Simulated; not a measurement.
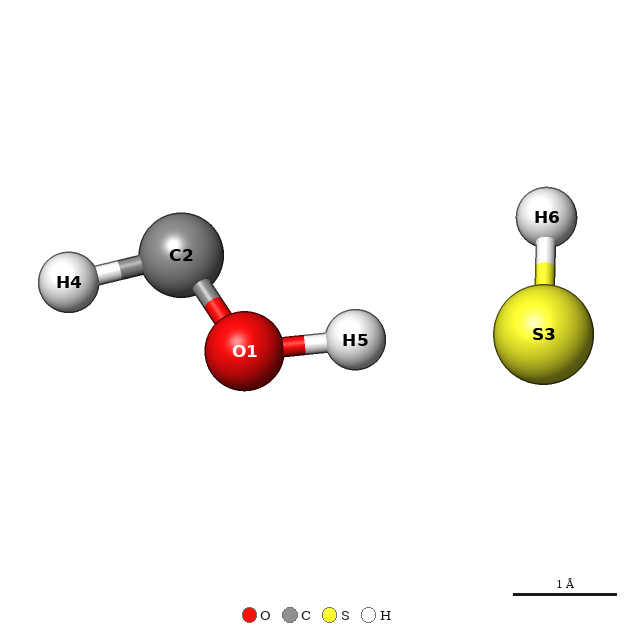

Charge −1, singlet. Computed geometry: PBE0-D4/def2-TZVPD optimisation. No frequency run is at hand to confirm it as a minimum.

**Describe the coordination of atom 2.**

C2 has 2 neighbours (O1 at 1.27, H4 at 1.14 Å); the arrangement is bent.

**What is the geometry at O1?**

O1 has 2 neighbours (C2 at 1.27, H5 at 1.09 Å); the arrangement is bent.

**Which bond is the longest?**

S3–H6, 1.343 Å.

Cost: the PBE0-D4/def2-TZVPD run behind this (6 atoms in its input) took 20 s (wall time) on 2 threads of Arm Neoverse V2. The host was shared with other jobs. The program was a development build.
